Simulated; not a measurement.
# CrSb2C2: one candidate of a structure search, part 2 of 2

Where does this trial cell of CrSb2C2 go when cell and atoms are let free?

DFT PBE, scalar-relativistic, plane waves, PAW. The steps go on from the part before.

### Step 4. Final relaxation

The end of the coarse run is made exact in the group found at a tolerance of 0.06 Å and reduced to its primitive cell.

File input.yaml:

```yaml
crystal:
  lattice:
    - [2.7833658003, -3.0215744549, 0.0]
    - [2.7833658003, 3.0215744549, 0.0]
    - [0.0, 0.0, 5.5697812256]
  atoms:
    - { symbol: Cr, position: [0.0, 0.0, 0.0], spin: 3.61 }
    - { symbol: Sb, position: [0.5, 0.5, 0.0], spin: -0.17 }
    - { symbol: Sb, position: [0.0, 0.0, 0.5] }
    - { symbol: C, position: [0.6058306301, 0.3941693699, 0.5] }
    - { symbol: C, position: [0.3941693699, 0.6058306301, 0.5] }
basis:
  ecutwfc: 420
kpoints:
  mp_grid: { grid: [10, 10, 8] }
hamiltonian:
  xc: pbe
scf:
  occupations: { method: gaussian, width: 0.1 }
output:
  forces: true
  stress: true
  eigenvalues: true
  populations: true
  write_density: true
  write_potential: true
  elf: true
  volumetric_format: npy
magnetization:
  spin_polarized: true
relax:
  adjacent_minimum: "off"
  f_tol: 0.01
  max_steps: 80
  cell: { stress_tol: 0.05 }
```

Command:

```
dft run input.yaml --threads 1 --pin off --max-ram 2560MiB --backend cpu --events-out ev --progress --plain --runs-dir out
```

Log:

```text
Warning: RAYON_NUM_THREADS=1 ignored (pool sized by the plan → 1); use --threads N
Engine: dft, x86_64-unknown-linux-gnu
Pseudopotentials: kind: paw
Pseudopotential: Cr, paw, valence charge 14, recommended cutoff 420 eV (normal), Cr.paw
Pseudopotential: Sb, paw, valence charge 15, recommended cutoff 420 eV (normal), Sb.paw
Pseudopotential: C, paw, valence charge 4, recommended cutoff 420 eV (normal), C.paw
Functional definition: PBE
  parameter kappa = 0.804
  parameter beta = 0.06672455060314922
  exchange = pbe_x(kappa = kappa, mu = beta*pi^2/3)
  correlation = pbe_c(beta = beta)
Crystal: 5 atoms, lattice volume = 93.685 Å³
Basis set: ecut = 420 eV, 1841 PW (Γ), exchange–correlation on 60×60×80 points (8 copies of the dense FFT grid, shifted against one another)
Bands: 34, of which v1, the nominal top of the filled ones, is band 26 counted from 1 (25 counted from 0)
Symmetry: 8 space group operations
Space group: Cmmm (ITA 65), of the structure as read, at distance tolerance 4.5e-5 Å
Magnetic group: BNS 65.481 (UNI 579), of the structure as read, at distance tolerance 4.5e-5 Å
k-points: 155 of 800
Non-local potential: Cr, projectors of the file, l = 0: 3, l = 1: 2, l = 2: 3, l = 3: 1
Non-local potential: Sb, projectors of the file, l = 0: 2, l = 1: 2, l = 2: 2, l = 3: 2
Non-local potential: C, projectors of the file, l = 0: 2, l = 1: 2, l = 2: 1
PAW form: soft (Blöchl's): semilocal exchange-correlation on the pseudo side does not see the compensation charge
PAW one-centre angular grid: Cr, 590 points (default); XC on 64 Gauss nodes
PAW one-centre angular grid: Sb, 590 points (default); XC on 64 Gauss nodes
PAW one-centre angular grid: C, 110 points (default); XC on 64 Gauss nodes
Initial density: superposition of atomic densities (chi_scale 0.1, normalization cell, long waves kept (reshape's long-wave potential 0.18 eV rms))
Starting moments: Σ|m| = 3.78 μB on 2 of 5 sites
Initial wavefunctions: pseudopotential atomic-orbital guess
Functional: x = pbe(κ = 0.804, μ = 0.2195149727645171), c = pbe(β = 0.06672455060314922)
SCF iter   1: F=—  HF=-16844.729444 eV  |F-HF|=—  |Δ(HF+E_count)|=         —  Δρ=4.40e-2 (↑4.40e-2 ↓3.44e-2)  dr2=6.84e0  dr2_m=1.77e-1  M=3.387 μB ∫|m|=3.860 μB  β_m=0.30  ethr=3.10e-3  ⟨swp⟩=6.3  Hψ=42912  notcnv=0
Mixer restart at iter 1: flushing history
preconditioner: auto → Kerker (q_TF=auto, 2.473 Å⁻¹)  [metal: Δε(μ)=0.006 eV  Ē_g=7.750 eV  σ=0.100 eV  W_gap=0.03  n_scr=24 (ndim 8)  ℏωp=18.8 eV  f_vac=0.000  D(μ)=1.59/eV (n_scr^D=6)]
spin=Collinear: Kerker preconditioning applied to the charge; magnetization (m = ρ↑ − ρ↓) channel mixes plain (no charge-response kernel on spin).
SCF iter   2: F=—  HF=-16843.885552 eV  |F-HF|=—  |Δ(HF+E_count)|=   8.44e-1  Δρ=2.72e-2 (↑2.72e-2 ↓2.49e-2)  dr2=3.30e0  dr2_m=5.72e-2  M=3.385 μB ∫|m|=3.878 μB  β_m=0.55  ethr=3.10e-3  ⟨swp⟩=2.1  Hψ=15626  notcnv=0  defer=551
SCF iter   3: F=—  HF=-16843.104724 eV  |F-HF|=—  |Δ(HF+E_count)|=   7.81e-1  Δρ=8.44e-3 (↑8.44e-3 ↓7.37e-3)  dr2=5.53e-1  dr2_m=1.13e-2  M=3.386 μB ∫|m|=3.980 μB  β_m=0.60  ethr=3.10e-3  ⟨swp⟩=2.4  Hψ=16374  notcnv=0  defer=551
SCF iter   4: F=—  HF=-16843.013441 eV  |F-HF|=—  |Δ(HF+E_count)|=   9.13e-2  Δρ=5.41e-3 (↑5.41e-3 ↓3.89e-3)  dr2=1.49e-1  dr2_m=1.58e-3  M=3.295 μB ∫|m|=3.979 μB  β_m=0.75  ethr=1.06e-3  ⟨swp⟩=2.1  Hψ=14770  notcnv=0  defer=522
SCF iter   5: F=—  HF=-16843.021694 eV  |F-HF|=—  |Δ(HF+E_count)|=         —  Δρ=2.79e-3 (↑2.79e-3 ↓1.41e-3)  dr2=1.74e-2  dr2_m=1.46e-3  M=3.202 μB ∫|m|=3.947 μB  β_m=0.75  ethr=2.87e-4  ⟨swp⟩=2.0  Hψ=14672  notcnv=0  defer=510
Mixer restart at iter 5: flushing history
SCF iter   6: F=—  HF=-16843.022164 eV  |F-HF|=—  |Δ(HF+E_count)|=   4.70e-4  Δρ=2.20e-3 (↑2.20e-3 ↓7.98e-4)  dr2=7.48e-3  dr2_m=8.09e-4  M=3.214 μB ∫|m|=3.968 μB  β_m=0.67  ethr=3.34e-5  ⟨swp⟩=2.1  Hψ=20472  notcnv=0  defer=500
SCF iter   7: F=—  HF=-16843.022521 eV  |F-HF|=—  |Δ(HF+E_count)|=   3.58e-4  Δρ=6.20e-4 (↑6.20e-4 ↓5.42e-4)  dr2=1.88e-3  dr2_m=6.84e-5  M=3.200 μB ∫|m|=3.953 μB  β_m=0.78  ethr=1.44e-5  ⟨swp⟩=2.0  Hψ=20270  notcnv=0  defer=501
SCF iter   8: F=—  HF=-16843.023005 eV  |F-HF|=—  |Δ(HF+E_count)|=   4.83e-4  Δρ=3.34e-4 (↑3.34e-4 ↓2.36e-4)  dr2=6.21e-4  dr2_m=6.93e-6  M=3.199 μB ∫|m|=3.955 μB  β_m=0.89  ethr=3.62e-6  ⟨swp⟩=2.0  Hψ=12013  notcnv=0  defer=501
SCF iter   9: F=—  HF=-16843.022991 eV  |F-HF|=—  |Δ(HF+E_count)|=   1.38e-5  Δρ=3.92e-4 (↑3.92e-4 ↓7.88e-5)  dr2=1.78e-4  dr2_m=2.71e-5  M=3.192 μB ∫|m|=3.947 μB  β_m=0.94  ethr=1.19e-6  ⟨swp⟩=2.0  Hψ=12727  notcnv=0  defer=501
SCF iter  10: F=—  HF=-16843.023018 eV  |F-HF|=—  |Δ(HF+E_count)|=   2.74e-5  Δρ=1.91e-4 (↑1.91e-4 ↓4.20e-5)  dr2=4.79e-5  dr2_m=6.39e-6  M=3.192 μB ∫|m|=3.948 μB  β_m=0.97  ethr=3.42e-7  ⟨swp⟩=1.9  Hψ=11666  notcnv=0  defer=501
SCF iter  11: F=—  HF=-16843.023036 eV  |F-HF|=—  |Δ(HF+E_count)|=   1.72e-5  Δρ=2.84e-5 (↑2.84e-5 ↓9.77e-6)  dr2=1.37e-6  dr2_m=1.22e-7  M=3.192 μB ∫|m|=3.948 μB  β_m=0.89  ethr=9.22e-8  ⟨swp⟩=2.0  Hψ=12180  notcnv=0  defer=501
SCF iter  12: F=—  HF=-16843.023036 eV  |F-HF|=—  |Δ(HF+E_count)|=   8.33e-8  Δρ=2.50e-6 (↑2.12e-6 ↓2.50e-6)  dr2=5.09e-8  dr2_m=8.86e-10  M=3.192 μB ∫|m|=3.949 μB  β_m=0.94  ethr=2.64e-9  ⟨swp⟩=2.3  Hψ=18153  notcnv=0  defer=501
SCF iter  13: F=-16843.023036 eV  HF=-16843.023036 eV  |F-HF|=2.46e-8  |Δ(HF+E_count)|=   4.26e-9  Δρ=2.98e-6 (↑2.98e-6 ↓1.43e-6)  dr2=2.92e-8  dr2_m=7.82e-10  M=3.192 μB ∫|m|=3.948 μB  ethr=9.79e-11  ⟨swp⟩=12.7  Hψ=66265  notcnv=0
SCF 1 converged in 13 iterations: F = -16843.023036 eV  dr2 = 2.92e-8
relax step   1: F+E_penalty+E_count = -16843.02303558 eV  Δ(F+E_penalty+E_count) = +0.000e0 eV  max|allowed force component| = 1.721e-1 eV/Å  Δτ_max = 0.0000 Å  P = -0.182 GPa  Ω = 93.685 Å³  (13 SCF iters, dr2 threshold 1.00e-7 eV, accepted)
[... 14 lines left out ...]
relax step   2: F+E_penalty+E_count = -16843.02425755 eV  Δ(F+E_penalty+E_count) = -1.222e-3 eV  max|allowed force component| = 5.090e-3 eV/Å  Δτ_max = 0.0013 Å  P = +0.061 GPa  Ω = 93.443 Å³  energy of the carried Pulay correction = +2.148e-4 eV  (6 SCF iters, dr2 threshold 5.00e-7 eV, accepted)
[... 14 lines left out ...]
relax step   3: F+E_penalty+E_count = -16843.02427790 eV  Δ(F+E_penalty+E_count) = -2.035e-5 eV  max|allowed force component| = 3.840e-2 eV/Å  Δτ_max = 0.0002 Å  P = -0.028 GPa  Ω = 93.632 Å³  energy of the carried Pulay correction = +4.751e-5 eV  (8 SCF iters, dr2 threshold 1.26e-7 eV, accepted)
[... 11 lines left out ...]
relax step   4: F+E_penalty+E_count = -16843.02437325 eV  Δ(F+E_penalty+E_count) = -9.535e-5 eV  max|allowed force component| = 1.596e-2 eV/Å  Δτ_max = 0.0004 Å  P = +0.018 GPa  Ω = 93.550 Å³  energy of the carried Pulay correction = +1.198e-4 eV  (6 SCF iters, dr2 threshold 9.22e-8 eV, accepted)
[... 10 lines left out ...]
relax step   5: F+E_penalty+E_count = -16843.02436847 eV  Δ(F+E_penalty+E_count) = +4.781e-6 eV  max|allowed force component| = 6.475e-4 eV/Å  Δτ_max = 0.0001 Å  P = +0.001 GPa  Ω = 93.558 Å³  energy of the carried Pulay correction = +1.124e-4 eV  (5 SCF iters, dr2 threshold 1.59e-8 eV, accepted)
[... 11 lines left out ...]
relax step   6: F+E_penalty+E_count = -16843.02423892 eV  Δ(F+E_penalty+E_count) = +1.296e-4 eV  max|allowed force component| = 6.824e-4 eV/Å  Δτ_max = 0.0000 Å  P = -0.000 GPa  Ω = 93.558 Å³  stress off target by 8.12e-3 GPa  SCF on the basis re-selected at this cell (its energy is not comparable with the rows above)  (7 SCF iters)
basis re-selected at this cell: Δ(F+E_penalty+E_count) = +1.296e-4 eV, ΔP = -0.001 GPa vs the last step (what re-selecting the basis moved, of the pressure what is left beyond the Pulay correction that the steps carried, after the strain that the cell walked since its last selection, with what the two solves' SCF thresholds leave and, on support functions, any second-order correction that the steps lacked; it is no measure of the basis error at this ecutwfc). This SCF's stress stands 8.12e-3 GPa from its target on what of the cell is left free (relax.cell.stress_tol is 5.00e-2 GPa) and its largest allowed force component is 6.82e-4 eV/Å (relax.f_tol is 1.00e-2 eV/Å): within both
SCF converged after 7 iterations
Magnetization: 3.2029 μB (27.6014 up, 24.3986 down)
Absolute magnetization: 3.9525 μB (∫|ρ↑−ρ↓|, with the PAW one-centre terms)
Spin contamination: 0.2839 ħ² per cell (⟨S²⟩ above its minimum at these occupations)
Per-site moments (μB) at R_I (Å): [(3.2406348806145417, 1.141373773657487), (-0.1481180387726959, 1.1537636436266623), (-0.05558006512398749, 0.9832323053422217), (0.003244812067935833, 0.5268625815736724), (0.0032448120679358355, 0.5268625815736724)]
Free energy (F): -16843.024239 eV
Harris-Foulkes:  -16843.024239 eV  (|F-HF|=3.64e-12)
Internal energy: -16843.013241 eV  (E = F + TS)
E sigma→0 (E₀):  -16843.018740 eV
Entropy (-TS):   -0.010998 eV (-2.200 meV/atom)
Fermi energy:    10.169293 eV
--- Per-component energies (eV) ---
  E_band       = -579.372369
  E_kinetic    = 925.044053
  E_local      = -5075.255533  (includes V_loc(G=0)·N_el)
  E_nonlocal   = 865.418967
  E_hartree    = 2217.095981
  E_xc         = -507.734296
  E_vxc        = -482.871149  (∫ρ·V_xc dr)
  E_paw        = -10547.185124  (= ΣΔE_a)
  E_vpaw       = -1245.900940  (= ΣTr[D̂ρ^β])
  E_aug_tail   = 0.000362  (compensation charges beyond the density's cutoff)
  E_ewald      = -4720.397650
  E_smearing   = -0.010998  (= −TS)
  E_closure    = -0.000000  (closes the sum)
  Σ components = -16843.024239   (vs F -16843.024239, Δ=0.00e0)
--- Forces (eV/Å), atoms counted from 1 ---
  atom   1  Cr     0.00000000     0.00000000     0.00000000
  atom   2  Sb    -0.00000000     0.00000000     0.00000000
  atom   3  Sb    -0.00000000    -0.00000000     0.00000000
  atom   4  C      0.00000000    -0.00068239    -0.00000000
  atom   5  C     -0.00000000     0.00068239     0.00000000
  max |Σ_I F_I| component: 4.43e-29 eV/Å
--- Stress (GPa, compression-positive) ---
        0.008124       0.000000       0.000000
        0.000000      -0.003924       0.000000
        0.000000       0.000000      -0.004596
  P = ⅓ Tr σ = -0.0001 GPa (-0.001 kbar)
--- Band table (eV; the first three rows and the last of 310) ---
  k-point 0 ↑: bands = ["-62.5182", "-33.9143", "-33.9012", "-33.8649", "-19.3819", "-19.3694", "-19.1493", "-19.1221", "-19.0785", "-19.0139", "-18.9461", "-18.9058", "-18.7094", "-18.6931", "-5.5315", "-0.0145", "1.1999", "3.3639", "3.8148", "5.4290", "8.1846", "8.2143", "8.7337", "8.7383", "9.0527", "9.2217", "9.9097", "10.0363", "10.4908", "10.6962", "12.6777", "12.9312", "12.9408", "13.2689"]
[... 3 lines left out ...]
--- Relaxed structure (5 steps of the walk, 5 accepted, 1 SCFs on fresh bases) ---
  F+E_penalty+E_count = -16843.02423892 eV   max|allowed force component| = 6.824e-4 eV/Å   (the final SCF, on the basis selected at the relaxed cell)
  cell:  # Å, volume = 93.5583 Å³
    - [2.7970027724282724, -3.0222147784946856, 2.37426899147295e-19]
    - [2.7970027724282724, 3.0222147784946856, 2.374268991472748e-19]
    - [4.751139376579384e-19, -1.8658718273219937e-32, 5.533933448036302]
  atoms:
    - { symbol: Cr, position: [1.863307103598244e-35, 6.245382927078309e-35, -1.1591269220898192e-69] }
    - { symbol: Sb, position: [0.49999999999999994, 0.49999999999999994, -1.2037062152420224e-35] }
    - { symbol: Sb, position: [-1.1435209044799213e-34, -1.1435209044799213e-34, 0.4999999999999999] }
    - { symbol: C, position: [0.6056545212376463, 0.3943454787623537, 0.4999999999999999] }
    - { symbol: C, position: [0.3943454787623537, 0.6056545212376463, 0.4999999999999999] }
--- Löwdin populations: 5 sites ---
  site symbol       q [e]    m [muB]
     0     Cr     13.5685     3.6588
     1     Sb     14.9850    -0.3259
     2     Sb     14.5187    -0.1648
     3      C      4.3585     0.0060
     4      C      4.3585     0.0060
  spilling = 0.004052 (of n_electrons = 52.000000)
```

It took 4.8 min on 1 thread of Intel Xeon at 2.60GHz (Ice Lake), shared host; peak memory 0.98 GiB.

The steps of the relaxation:

```csv
step,energy from step 1 (eV/cell),largest force component (eV/Å),pressure (GPa),volume (Å³)
1,0.0000,0.1721,-0.18,93.69
2,-0.0012,0.0051,0.06,93.44
3,-0.0012,0.0384,-0.03,93.63
4,-0.0013,0.0160,0.02,93.55
5,-0.0013,0.0006,0.00,93.56
6,-0.0012,0.0007,0.00,93.56
```

Step 1 is the start. Step 6 repeats the geometry before it on a plane-wave basis chosen anew for that cell, so its energy need not be comparable with the rows above.

Lengths and angles in the start's conventional setting:

|  | before | after | change |
| --- | --- | --- | --- |
| a (Å) | 5.567 | 5.594 | +0.5 % |
| b (Å) | 6.043 | 6.044 | 0.0 % |
| c (Å) | 5.570 | 5.534 | -0.6 % |
| volume (Å³/atom) | 18.74 | 18.71 | -0.1 % |
| shortest distance (Å) | 1.279 | 1.277 | -0.1 % |
| space group (0.01 Å) | Cmmm | Cmmm | same |

Forces and stress were held to the start's 8 operations: a distortion of lower symmetry was not tested.

By site:

```
atom  moment in the atom's sphere (μB)  Löwdin electrons
 Cr1                              3.24             13.57
 Sb2                             -0.15             14.98
 Sb3                             -0.06             14.52
  C4                              0.00              4.36
  C5                              0.00              4.36
```

The Löwdin counts miss 0.21 of the 52 electrons, which the atomic orbitals do not span, so they are no charges.

Axes a, b and c in the maps are those of this run's conventional cell (a, b, c = 5.594, 6.044, 5.534 Å).

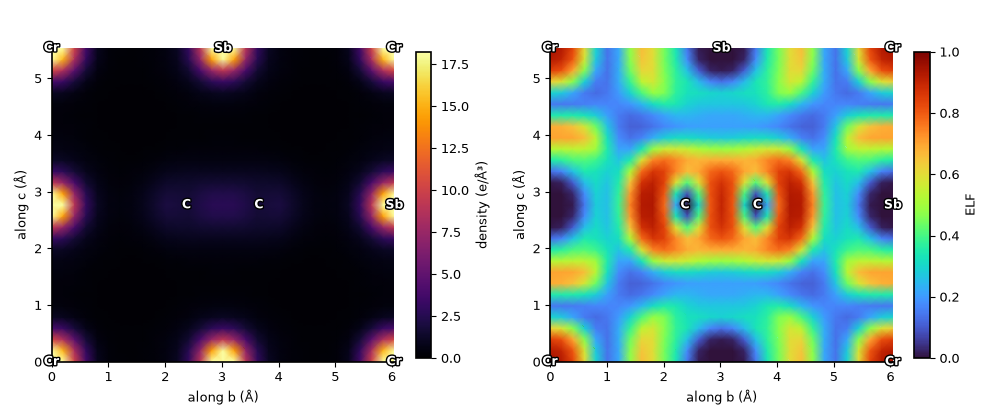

Density (left) and ELF (right) in a lattice plane of the grid's cell (edges 6.04 and 5.53 Å, at 0.000 of the third edge), which holds Cr and Sb and C. Only atoms in the plane are labelled; the density scale stops at 18.24 e/Å³. Both are smooth fields of the valence electrons: close to the nuclei they are not physical.

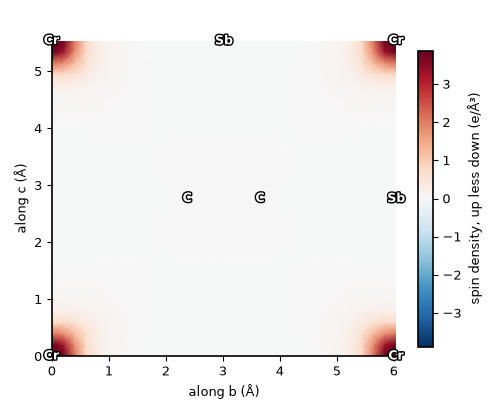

Spin density in a lattice plane of the grid's cell (edges 6.04 and 5.53 Å, at 0.000 of the third edge), which holds Cr and Sb and C.

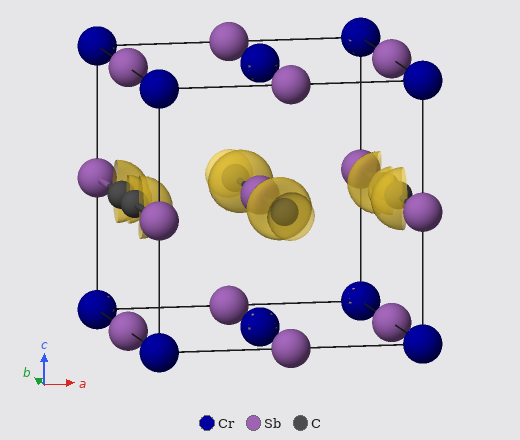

Surface of ELF = 0.84, drawn in one cell.

Maxima of ELF outside the ion cores: 0.93 in the shell around C, 0.6 Å from C; 0.90 on the C–C line, 0.6 Å from C; 0.72 on the Sb–Cr line, 1.3 Å from Sb.

### Step 5. Changing settings: ecutwfc 29.4 Ry, dispersion d3bjatm

File input.yaml:

```yaml
crystal:
  lattice:
    - [2.7970027724, -3.0222147785, 0.0]
    - [2.7970027724, 3.0222147785, 0.0]
    - [0.0, 0.0, 5.533933448]
  atoms:
    - { symbol: Cr, position: [0.0, 0.0, 0.0], spin: 3.61 }
    - { symbol: Sb, position: [0.5, 0.5, 0.0], spin: -0.17 }
    - { symbol: Sb, position: [0.0, 0.0, 0.5] }
    - { symbol: C, position: [0.6056545212, 0.3943454788, 0.5] }
    - { symbol: C, position: [0.3943454788, 0.6056545212, 0.5] }
basis:
  ecutwfc: "29.4 Ry"
kpoints:
  mp_grid: { grid: [10, 10, 8] }
hamiltonian:
  xc: pbe
  dispersion: d3bjatm
scf:
  occupations: { method: gaussian, width: 0.1 }
output:
  forces: true
  eigenvalues: true
  stress: true
magnetization:
  spin_polarized: true
```

Command:

```
dft run input.yaml --threads 1 --pin off --max-ram 2560MiB --backend cpu --events-out ev --progress --plain --runs-dir out
```

Log, shortened:

```text
Warning: basis.ecutwfc = 400.00737781602356 eV is below the records' recommended 420 eV, and the density's cutoff is lower with it unless basis.ecutrho_ratio is high enough to keep the records' density cutoff: compare with a run at a higher cutoff
Warning: RAYON_NUM_THREADS=1 ignored (pool sized by the plan → 1); use --threads N
[...]
[... 5 set-up lines as earlier in the session ...]
[...]
Crystal: 5 atoms, lattice volume = 93.558 Å³
Basis set: ecut = 400.00737781602356 eV, 1711 PW (Γ), exchange–correlation on 54×54×80 points (8 copies of the dense FFT grid, shifted against one another)
Bands: 34, of which v1, the nominal top of the filled ones, is band 26 counted from 1 (25 counted from 0)
[... 1 set-up line as earlier in the session ...]
[...]
Magnetization: 3.2028 μB (27.6014 up, 24.3986 down)
Absolute magnetization: 3.9525 μB (∫|ρ↑−ρ↓|, with the PAW one-centre terms)
Spin contamination: 0.2839 ħ² per cell (⟨S²⟩ above its minimum at these occupations)
Per-site moments (μB) at R_I (Å): [(3.2406303488255057, 1.14137377365), (-0.1481342239667732, 1.153763643615), (-0.05558606709814393, 0.9832323054378153), (0.0032479129837727026, 0.5268625813868697), (0.0032479129837727043, 0.5268625813868697)]
Free energy (F): -16844.798831 eV
[...]
E sigma→0 (E₀):  -16844.793333 eV
Entropy (-TS):   -0.010996 eV (-2.199 meV/atom)
Fermi energy:    10.169270 eV
[...]
--- Forces (eV/Å), atoms counted from 1 ---
  atom   1  Cr     0.00000000     0.00000000     0.00000000
  atom   2  Sb     0.00000000     0.00000000     0.00000000
  atom   3  Sb     0.00000000     0.00000000     0.00000000
  atom   4  C      0.00000000    -0.00979781     0.00000000
  atom   5  C      0.00000000     0.00979781     0.00000000
[...]
--- Stress (GPa, compression-positive) ---
       -2.644749       0.000000       0.000000
        0.000000      -2.790954       0.000000
        0.000000       0.000000      -2.649629
  P = ⅓ Tr σ = -2.6951 GPa (-26.951 kbar)
--- Band table (eV; the first three rows and the last of 310) ---
[...]
```

Run time: 58 s. Hardware: 1 thread of Intel Xeon at 2.60GHz (Ice Lake), shared host; peak memory 0.92 GiB.

```
    run     ending                                             energy change  pressure (GPa)  gap (eV)  abs. moment (μB)  force (eV/Å)  cycles     time
 step 4  converged                                                         0             0.0      0.00              3.95          0.00       -  4.8 min
variant  converged  -354.9 meV/atom (dispersion and other settings together)            -2.7      0.00              3.95          0.01      13     58 s
```

Changing the cutoff and dispersion term moves the energy by -354.9 meV/atom, and the pressure goes from 0.0 to -2.7 GPa. The log warns that the cutoff is under what these potentials recommend, so the shift holds truncation error.

### Step 6. Results

This closing draws on all 2 parts. Changes of volume or cell count from the first structure of part 1.

```
                              quantity                                                                      value
symmetry at the end (tolerance 0.05 Å)                                                  space group Cmmm (No. 65)
                     conventional cell  a = 5.594 Å, b = 6.044 Å, c = 5.534 Å, α = 90.00°, β = 90.00°, γ = 90.00°
                                volume                                                              18.71 Å³/atom
              energy over the elements                                                              +1.12 eV/atom
                       gap on the mesh                                                               none (metal)
                          total moment                                                               3.20 μB/cell
```

In words: The space group Cmmm (No. 65) is kept, and the volume per atom shrinks by 5.2 % from the first guess. With a positive formation energy it can't be a ground state. No finished test with a distortion of lower symmetry is shown, so the end may be a saddle point. Spin-orbit coupling is left out for Sb. Other magnetic orders were not searched.
